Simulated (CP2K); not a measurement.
# The O K edge of formamide in the gas phase

Formamide (CH₃NO) as a free molecule: its O 1s excitations, computed by linear-response time-dependent DFT in CP2K (PBE with 45 % exact exchange, aug-cc-pVTZ basis) at a relaxed geometry; the core level is corrected by the GW2X method. Each line is drawn as a Gaussian of 0.4 eV full width. The dashed line marks the ionisation threshold.

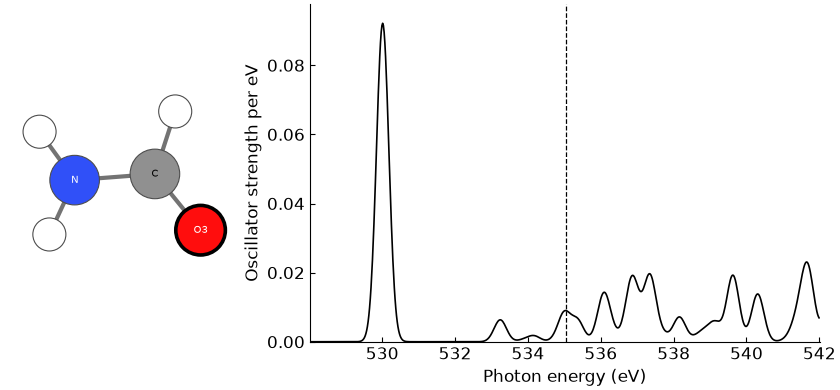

The first maximum lies at 530.0 eV, 5.0 eV below the threshold at 535.1 eV. Measured lines are widened by vibrations, which aren't included, and lines and thresholds may lie up to about 3 eV away. Above the threshold the continuum is cut into single lines by the finite basis, so their positions mean little.

Measured cost: 29 s on 2 threads of Arm Neoverse V1, shared host (CP2K, core-level spectrum, PBEh(45%), all-electron, CH3NO, 6 atoms, basis aug-cc-pVTZ).
